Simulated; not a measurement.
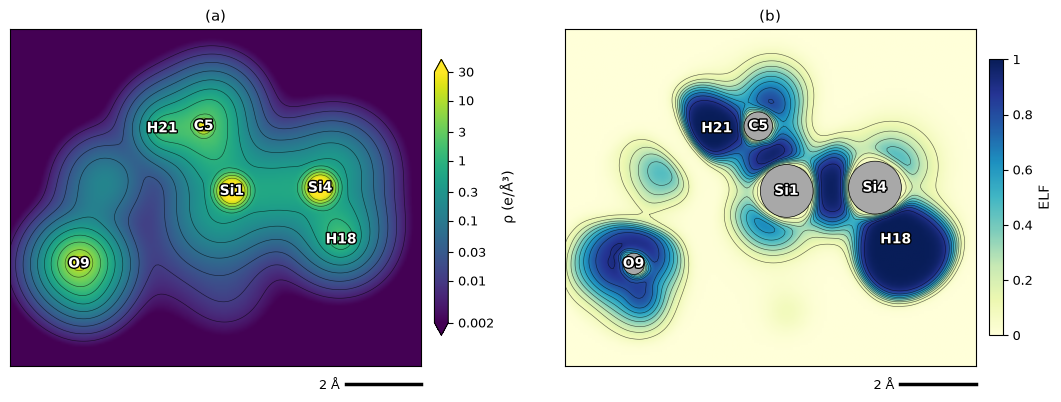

Figure 1: CH₁₂Si₄···HF···H₂O. (a) electron density; (b) electron localisation function on the plane of atoms Si1, Si4 and H18. Grey discs cover the atomic cores in the ELF map.

The reactant side of a reaction path; geometry: PBE0-D4/def2-TZVP.

All numbers below come from RKS PBE0-D4/def2-TZVPP.

| atom | x (Å) | y (Å) | z (Å) |
| --- | --- | --- | --- |
| Si | -0.7936 | -0.1399 | -0.3789 |
| Si | -0.6185 | -0.3120 | 1.9466 |
| Si | 1.1815 | -1.0261 | -1.2826 |
| Si | -2.5098 | -1.6168 | -0.9717 |
| C | -1.1758 | 1.6173 | -0.9329 |
| H | 2.4413 | 1.7482 | 0.2482 |
| F | 2.0347 | 2.0068 | -0.5729 |
| H | 2.2094 | 0.9230 | 2.1710 |
| O | 2.9816 | 1.1868 | 1.6552 |
| H | 0.3636 | 0.6705 | 2.5073 |
| H | -1.9034 | -0.0537 | 2.6517 |
| H | -0.1324 | -1.6655 | 2.3337 |
| H | 0.9762 | -2.4828 | -1.5258 |
| H | 2.3332 | -0.9130 | -0.3450 |
| H | 1.5362 | -0.3793 | -2.5714 |
| H | -3.8267 | -1.1408 | -0.4626 |
| H | -2.6055 | -1.7498 | -2.4522 |
| H | -2.2438 | -2.9639 | -0.3966 |
| H | -2.0847 | 1.9854 | -0.4521 |
| H | -1.3250 | 1.6429 | -2.0147 |
| H | -0.3409 | 2.2753 | -0.6886 |
| H | 3.5026 | 0.3875 | 1.5345 |

> Interpret the plot.

- The plane passes through Si, C, O and H nuclei.
- C–Si (1.88 Å): ρ at the midpoint is about 0.93 e/Å³; the ELF peaks at about 0.95 between the atoms (localised, covalent bonding).
- Si–Si (2.34 Å): ρ is about 0.63 e/Å³ halfway; the ELF peaks at about 1 between the atoms (localised, covalent bonding).
- C–H (1.09 Å): the density is about 2 e/Å³ at the midpoint; the ELF climbs to about 1 towards the hydrogen, as it does in any bond to H; an ordinary covalent bond to hydrogen.
- Si–H (1.49 Å): ρ is about 0.8 e/Å³ halfway; the ELF climbs to about 1 towards the hydrogen.
- The ELF also peaks beside O9, away from the bonds: lone-pair regions.

Time and hardware: the PBE0-D4/def2-TZVPP run behind this (22 atoms in its input) took 3.8 s (wall time) on one NVIDIA H100 GPU, with 4 threads of AMD EPYC 7R13. The command was `dft run in.yaml --threads 4 --pin off --events-out ev --progress --plain --max-ram 46080MiB --backend cuda --devices 0, --max-vram 37GiB`. The host and GPU were shared, and the program was a development build.
